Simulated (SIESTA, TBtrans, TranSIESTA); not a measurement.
## Green-function transport: 2 layers of CaO(001) between Pb(100) leads

How does 2 layers of CaO(001) between Pb(100) leads carry current as the voltage rises? The current runs along the third cell vector; the first and last atoms are layers of the leads.

Program: SIESTA 5.4.2, TranSIESTA 5.4.2 and TBtrans 5.4.2. Level of theory: PBE, numerical atomic orbitals (DZP), PseudoDojo norm-conserving files converted to PSML; Green functions with half-infinite leads, in the first sound run; inputs show where later runs differ. Results are calculated unless marked as measured.

## (1) Set-up

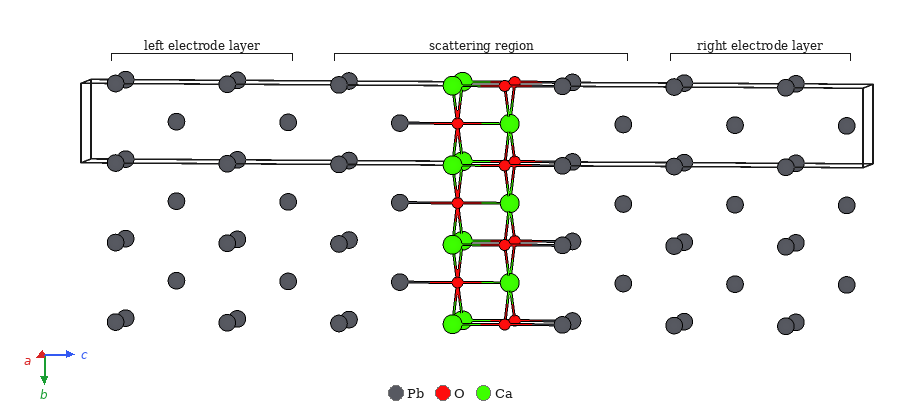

The starting structure, seen from the side, with the c axis across the page (lead dark grey, oxygen red, calcium green). 1×3×1 cells are drawn. Some periodic images of atoms are drawn too.

The cell holds 16 atoms: 12 Pb, 2 O and 2 Ca. Its edges and angles: a = 3.557 Å, b = 3.557 Å, c = 35.215 Å, α = 90.0°, β = 90.0°, γ = 90.0°. Regions: left electrode layer, 4 atoms (4 Pb); scattering region, 8 atoms (4 Pb, 2 O and 2 Ca); right electrode layer, 4 atoms (4 Pb). The structure's axis is c.

Coordinates:

```xyz
16
Lattice="3.5567 0.0000 0.0000 0.0000 3.5567 0.0000 0.0000 0.0000 35.2150" Properties=species:S:1:pos:R:3 pbc="T T T"
Pb    0.0000    0.0000    1.2575
Pb    1.7784    1.7784    3.7725
Pb    0.0000    0.0000    6.2875
Pb    1.7784    1.7784    8.8025
Pb    0.0000    0.0000   11.3175
Pb    1.7784    1.7784   13.8325
O     1.7784    1.7784   16.4325
Ca    0.0000    0.0000   16.4325
O     0.0000    0.0000   18.7825
Ca    1.7784    1.7784   18.7825
Pb    0.0000    0.0000   21.3825
Pb    1.7784    1.7784   23.8975
Pb    0.0000    0.0000   26.4125
Pb    1.7784    1.7784   28.9275
Pb    0.0000    0.0000   31.4425
Pb    1.7784    1.7784   33.9575
```

## (2) One principal layer of the lead

The half-infinite leads enter through self-energies, which come from the Hamiltonian of one bulk principal layer. This run also gives the lead's Fermi level, to which the junction is matched.

File ELEC.fdf:

```
SystemLabel ELEC
NumberOfAtoms 4
NumberOfSpecies 3
%block ChemicalSpeciesLabel
  1 82 Pb
  2 8 O
  3 20 Ca
%endblock ChemicalSpeciesLabel
LatticeConstant 1.0 Ang
%block LatticeVectors
  3.556747 0.000000 0.000000
  0.000000 3.556747 0.000000
  0.000000 0.000000 10.060000
%endblock LatticeVectors
AtomicCoordinatesFormat Ang
%block AtomicCoordinatesAndAtomicSpecies
  0.000000 0.000000 1.257500 1
  1.778374 1.778374 3.772500 1
  0.000000 0.000000 6.287500 1
  1.778374 1.778374 8.802500 1
%endblock AtomicCoordinatesAndAtomicSpecies
XC.Functional GGA
XC.Authors PBE
PAO.BasisSize DZP
PAO.EnergyShift 0.01 Ry
PAO.SplitNorm 0.15
Mesh.Cutoff 300 Ry
ElectronicTemperature 300 K
Spin non-polarized
MaxSCFIterations 200
SCF.MustConverge true
SCF.DM.Tolerance 0.0001
SCF.H.Tolerance 0.001 eV
SCF.Mixer.Method Pulay
SCF.Mixer.Weight 0.05
SCF.Mixer.History 10
WriteMullikenPop 1
%block kgrid.MonkhorstPack
  8 0 0 0.0
  0 8 0 0.0
  0 0 10 0.0
%endblock kgrid.MonkhorstPack
Diag.ParallelOverK true
TS.HS.Save true
TS.DE.Save true
```

The run is started by

```console
$ OMP_NUM_THREADS=1 mpirun -n 4 siesta ELEC.fdf > main.lead.out
```

Output:

```text
[set-up: chosen lines alone; mixer, timer, moment and ruler lines and repeats of a warning are left out throughout]
                           *  WELCOME TO SIESTA  *
reinit: Reading from file ELEC.fdf
reinit: System Label: ELEC
Semicore shell(s) with 10 electrons included in the valence for Pb
Semicore shell(s) with  8 electrons included in the valence for Ca
%block PAO.Basis                 # Define Basis set
# WARNING: This information might be incomplete!
Pb                    4                    # Species label, number of l-shells
 n=6   0   2                         # n, l, Nzeta
   5.458      3.944
   1.000      1.000
 n=6   1   2                         # n, l, Nzeta
   7.641      5.652
   1.000      1.000
 n=5   2   1                         # n, l, Nzeta
   3.677
   1.000
 n=6   2   1                         # n, l, Nzeta
   7.641
   1.000
O                     2                    # Species label, number of l-shells
 n=2   0   2                         # n, l, Nzeta
   3.532      2.299
   1.000      1.000
 n=2   1   2 P   1                   # n, l, Nzeta, Polarization, NzetaPol
   4.300      2.782
   1.000      1.000
Ca                    4                    # Species label, number of l-shells
 n=3   0   1                         # n, l, Nzeta
   3.189
   1.000
 n=4   0   2                         # n, l, Nzeta
   8.412      6.393
   1.000      1.000
 n=3   1   1                         # n, l, Nzeta
   3.626
   1.000
 n=4   1   1                         # n, l, Nzeta
   8.412
   1.000
%endblock PAO.Basis
siesta: System type = bulk
initatomlists: Number of atoms, orbitals, and projectors:      4    72    72
redata: Spin configuration                          = none
redata: Mesh Cutoff                                 =   300.0000 Ry
redata: Max. number of SCF Iter                     =      200
Total number of electrons:    56.000000
siesta: k-grid: Number of k-points = 360
Attempting to read DM from file... Failed...
InitMesh: MESH = 40 x 40 x 108 = 172800
InitMesh: Mesh cutoff (required, used) =   300.000   318.532 Ry
[...]
iscf     Eharris(eV)        E_KS(eV)     FreeEng(eV)     dDmax    Ef(eV) dHmax(eV)
   scf:    1    -7660.692937    -7656.944729    -7656.948801  0.574981 -2.969686  2.759214
   scf:    2    -7657.121519    -7657.033623    -7657.037708  0.013343 -2.988014  2.562302
   scf:    3    -7657.958338    -7657.568698    -7657.572472  0.144476 -3.221238  0.053302
   scf:    4    -7657.563516    -7657.566595    -7657.570358  0.010205 -3.243368  0.166810
   scf:    5    -7657.570561    -7657.568864    -7657.572638  0.008145 -3.232526  0.006150
   scf:    6    -7657.568868    -7657.568866    -7657.572641  0.000315 -3.232075  0.000240
   scf:    7    -7657.568867    -7657.568866    -7657.572641  0.000013 -3.232136  0.000030
SCF Convergence by DM+H criterion
max |DM_out - DM_in|         :     0.0000133524
max |H_out - H_in|      (eV) :     0.0000295195
SCF cycle converged after 7 iterations
[...]
siesta: E_KS(eV) =            -7657.5689
[...]
Max    0.000000    constrained
[...]
siesta: Final energy (eV):
siesta:  Band Struct. =    -949.019985
siesta:       Kinetic =    3733.986222
siesta:       Hartree =    1406.413616
siesta:         Edftu =       0.000000
siesta:       Eso     =       0.000000
siesta:    Ext. field =       0.000000
siesta:         Exch. =   -2032.888220
siesta:         Corr. =    -139.002100
siesta:     Bulk bias =       0.000000
siesta:   Exch.-corr. =   -2171.890320
siesta:  Ion-electron =   -6263.446690
siesta:       Ion-ion =   -4362.631695
siesta:       Ekinion =       0.000000
siesta: D3 dispersion =       0.000000
siesta:         Total =   -7657.568866
siesta:         Fermi =      -3.232136
[...]
WARNING: BASIS_ENTHALPY and BASIS_HARRIS_ENTHALPY files are deprecated. They will be removed in future releases.
[...]
Mulliken Atomic Populations:
Atom #   charge [q] valence [e]  Species
     1     0.000000   14.000000  Pb
     2    -0.000000   14.000000  Pb
     3     0.000000   14.000000  Pb
     4    -0.000000   14.000000  Pb
--------------------
 Total     0.000000
[...]
Job completed
Job completed
```

The job ended after 14 s (4 MPI ranks of Intel Xeon Platinum 8375C at 2.90GHz (Ice Lake), shared host; peak memory 0.81 GiB).

This step gave:

- free energy: -7657.5726 eV
- Fermi energy: -3.232 eV
- orbitals: 72
- largest coupling past the next principal layer: 0 eV

SIESTA lists orbital radii in bohr. The longest on the lead's atoms, 7.64 bohr, is 4.04 Å, so two such orbitals overlap up to 8.09 Å; the nearest atoms of layers two apart are 12.82 Å apart. The projectors of the pseudopotentials let the Hamiltonian reach a little farther than the overlap.

The open system couples each principal layer to its neighbours alone. The stored Hamiltonian has no element past the next layer.

(Part 1 of 3 ends here.)

[Logs are printed without paths, hosts, clocks, repeated set-up lines and the standing remarks that a program may print on its own settings, such as how far it seeks lower states.]

[Hosts, paths, dates, database ids (printed as entryN), source tags and the programs' standing remarks are cut or masked in the printed files.]

[The hand estimate by Mott's formula is printed only where it lies within 25 % of the full integral.]
